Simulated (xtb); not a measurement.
# Molecular dynamics of Si₃H₄Cl₂O₃ (part 1 of 2)

System: Si₃H₄Cl₂O₃ ((Cl)2Si(OSiH2)2O).
Method: GFN2-xTB (xtb 6.7.1).

The geometry was optimised with GFN2-xTB.

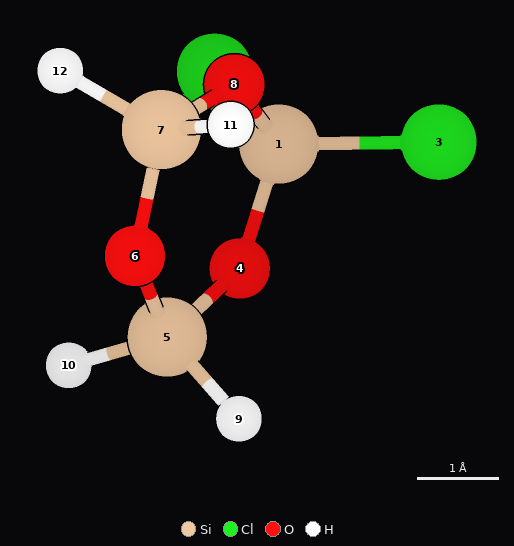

Figure 1. The starting structure (ball-and-stick view, seen at a tilt; atoms are numbered from 1 in the order of the input). Bond lengths as drawn: Cl–Si 1.98 Å, H–Si 1.45 Å and O–Si 1.61 to 1.64 Å.

## Input (struc.tmol)
```
$coord
     -2.174753516003      1.882790829748     -1.110459762614  si
     -1.783901461647      5.610615761275     -1.180379629225  cl
     -5.421057333714      0.621341949777     -2.498614779241  cl
     -1.963633313360      0.962645385146      1.790855653785  o
      0.073453654464     -0.895408929631      3.187835691415  si
      2.103340765753     -1.810697778094      1.073402233310  o
      2.390938184660     -1.236806851306     -1.929561551333  si
      0.093428059601      0.662500184771     -2.746225593351  o
     -1.353478542241     -3.097941419667      3.980386828083  h
      1.406371976469      0.684836747564      4.988064386778  h
      1.929315886937     -3.581711307571     -3.272835572501  h
      4.700013433602      0.197873222510     -2.282486802368  h
$end
```

## File .CHRG
```
0
```

## File .UHF
```
0
```

## File xtb.inp
```
$md
   temp=200
   time=0.2
   step=0.25
   dump=20
   hmass=1
   shake=0
   nvt=false
$end
```

Launch command:
```bash
xtb struc.tmol --md -I xtb.inp > xtb.out 2> xtb.err
```

## Log
```
* xtb version 6.7.1
   ID    Z sym.   atoms
    1   14 si     1, 5, 7
    2   17 cl     2, 3
    3    8 o      4, 6, 8
    4    1 h      9-12

           -------------------------------------------------
          |                Calculation Setup                |
           -------------------------------------------------

          program call               : xtb struc.tmol --md -I xtb.inp
          coordinate file            : struc.tmol
          omp threads                :                     1

molecular fragmentation (1/2 indicates fragments):
111111112222
# atoms in fragment 1/2:     8     4
 fragment masses (1/2) :      203.16        4.03
CMA distance (Bohr)    :   4.071
constraining FC (au)   :  0.0500

           -------------------------------------------------
          |                 G F N 2 - x T B                 |
           -------------------------------------------------

      * Hamiltonian:
        H0-scaling (s, p, d)           1.850000    2.230000    2.230000
        zeta-weighting                 0.500000
      * Dispersion:
        s8                             2.700000
        a1                             0.520000
        a2                             5.000000
        s9                             5.000000
      * Repulsion:
        kExp                           1.500000    1.000000
        rExp                           1.000000
      * Coulomb:
        alpha                          2.000000
        third order                    shell-resolved
        anisotropic                    true
        a3                             3.000000
        a5                             4.000000
        cn-shift                       1.200000
        cn-exp                         4.000000
        max-rad                        5.000000

          ...................................................
          :                      SETUP                      :
          :.................................................:
          :  # basis functions                  66          :
          :  # atomic orbitals                  61          :
          :  # shells                           25          :
          :  # electrons                        48          :
          :  max. iterations                   250          :
          :  Hamiltonian                  GFN2-xTB          :
          :  restarted?                      false          :
          :  GBSA solvation                  false          :
          :  PC potential                    false          :
          :  electronic temp.          300.0000000     K    :
          :  accuracy                    1.0000000          :
          :  -> integral cutoff          0.2500000E+02      :
          :  -> integral neglect         0.1000000E-07      :
          :  -> SCF convergence          0.1000000E-05 Eh   :
          :  -> wf. convergence          0.1000000E-03 e    :
          :  Broyden damping             0.4000000          :
          :  net charge                          0          :
          :  unpaired electrons                  0          :
          ...................................................

 iter      E             dE          RMSdq      gap      omega  full diag
   1    -28.8875913 -0.288876E+02  0.106E+01    7.18       0.0  T
   2    -29.0757504 -0.188159E+00  0.686E+00    6.00       1.0  T
   3    -29.0710806  0.466979E-02  0.326E+00    6.01       1.0  T
   4    -29.0723261 -0.124552E-02  0.198E+00    5.93       1.0  T
   5    -29.0954559 -0.231298E-01  0.645E-01    6.01       1.0  T
   6    -29.0957187 -0.262798E-03  0.203E-01    6.08       1.0  T
   7    -29.0957859 -0.672086E-04  0.162E-01    6.04       1.0  T
   8    -29.0957786  0.729332E-05  0.119E-01    6.07       1.0  T
   9    -29.0958484 -0.697741E-04  0.684E-02    6.05       1.0  T
  10    -29.0958617 -0.133318E-04  0.345E-02    6.05       1.0  T
  11    -29.0958696 -0.787801E-05  0.768E-03    6.06       3.8  T
  12    -29.0958696 -0.272825E-07  0.305E-03    6.06       9.5  T
  13    -29.0958697 -0.723471E-08  0.189E-03    6.06      15.3  T
  14    -29.0958697 -0.182019E-07  0.432E-04    6.06      66.9  T
  15    -29.0958697  0.127209E-08  0.607E-04    6.06      47.6  T

   *** convergence criteria satisfied after 15 iterations ***

         #    Occupation            Energy/Eh            Energy/eV
      -------------------------------------------------------------
         1        2.0000           -1.0722625             -29.1777
       ...           ...                  ...                  ...
        18        2.0000           -0.4666860             -12.6992
        19        2.0000           -0.4540769             -12.3561
        20        2.0000           -0.4533923             -12.3374
        21        2.0000           -0.4503178             -12.2538
        22        2.0000           -0.4437511             -12.0751
        23        2.0000           -0.4430156             -12.0551
        24        2.0000           -0.4336818             -11.8011 (HOMO)
        25                         -0.2109196              -5.7394 (LUMO)
        26                         -0.2086216              -5.6769
        27                         -0.1847087              -5.0262
        28                         -0.1697371              -4.6188
        29                         -0.1585858              -4.3153
       ...                                ...                  ...
        61                          1.0081360              27.4328
      -------------------------------------------------------------
                  HL-Gap            0.2227622 Eh            6.0617 eV
             Fermi-level           -0.3223007 Eh           -8.7702 eV

 SCC (total)                   0 d,  0 h,  0 min,  0.059 sec
 SCC setup                      ...        0 min,  0.000 sec (  0.332%)
 Dispersion                     ...        0 min,  0.000 sec (  0.174%)
 classical contributions        ...        0 min,  0.000 sec (  0.068%)
 integral evaluation            ...        0 min,  0.008 sec ( 13.034%)
 iterations                     ...        0 min,  0.035 sec ( 58.223%)
 molecular gradient             ...        0 min,  0.016 sec ( 27.375%)
 printout                       ...        0 min,  0.000 sec (  0.485%)

         :::::::::::::::::::::::::::::::::::::::::::::::::::::
         ::                     SUMMARY                     ::
         :::::::::::::::::::::::::::::::::::::::::::::::::::::
         :: total energy             -28.955588541042 Eh    ::
         :: gradient norm              0.000097497457 Eh/a0 ::
         :: HOMO-LUMO gap              6.061668800075 eV    ::
         ::.................................................::
         :: SCC energy               -29.095823735397 Eh    ::
         :: -> isotropic ES            0.128773904683 Eh    ::
         :: -> anisotropic ES         -0.015861148086 Eh    ::
         :: -> anisotropic XC         -0.018255396225 Eh    ::
         :: -> dispersion             -0.014154519363 Eh    ::
         :: repulsion energy           0.140235194355 Eh    ::
         :: add. restraining           0.000000000000 Eh    ::
         :: total charge               0.000000000000 e     ::
         :::::::::::::::::::::::::::::::::::::::::::::::::::::

           -------------------------------------------------
          |                Property Printout                |
           -------------------------------------------------

    * Orbital Energies and Occupations

         #    Occupation            Energy/Eh            Energy/eV
      -------------------------------------------------------------
         1        2.0000           -1.0722625             -29.1777
       ...           ...                  ...                  ...
        12        2.0000           -0.5170590             -14.0699
        13        2.0000           -0.5154002             -14.0248
        14        2.0000           -0.5027394             -13.6802
        15        2.0000           -0.5006728             -13.6240
        16        2.0000           -0.4855015             -13.2112
        17        2.0000           -0.4852239             -13.2036
        18        2.0000           -0.4666860             -12.6992
        19        2.0000           -0.4540769             -12.3561
        20        2.0000           -0.4533923             -12.3374
        21        2.0000           -0.4503178             -12.2538
        22        2.0000           -0.4437511             -12.0751
        23        2.0000           -0.4430156             -12.0551
        24        2.0000           -0.4336818             -11.8011 (HOMO)
        25                         -0.2109196              -5.7394 (LUMO)
        26                         -0.2086216              -5.6769
        27                         -0.1847087              -5.0262
        28                         -0.1697371              -4.6188
        29                         -0.1585858              -4.3153
        30                         -0.1581821              -4.3044
        31                         -0.1540340              -4.1915
        32                         -0.1237040              -3.3662
        33                         -0.0847200              -2.3053
        34                         -0.0642587              -1.7486
        35                         -0.0398197              -1.0836
       ...                                ...                  ...
        61                          1.0081360              27.4328
      -------------------------------------------------------------
                  HL-Gap            0.2227622 Eh            6.0617 eV
             Fermi-level           -0.3223007 Eh           -8.7702 eV

     #   Z          covCN         q      C6AA      α(0)
     1  14 si       3.621     0.677    93.591    18.565
     2  17 cl       0.808    -0.164   104.193    15.615
     3  17 cl       0.808    -0.164   104.197    15.615
     4   8 o        1.540    -0.463    22.193     6.355
     5  14 si       3.830     0.623    93.859    18.533
     6   8 o        1.540    -0.453    21.998     6.327
     7  14 si       3.830     0.623    93.859    18.533
     8   8 o        1.540    -0.463    22.193     6.355
     9   1 h        0.921    -0.054     4.190     3.201
    10   1 h        0.921    -0.054     4.187     3.200
    11   1 h        0.921    -0.054     4.190     3.201
    12   1 h        0.921    -0.054     4.187     3.200
```

The xtb run behind this (12 atoms in its input) took 31 s on one thread of Intel Xeon at 2.5 GHz (Skylake/Cascade Lake). The host was shared with other jobs.
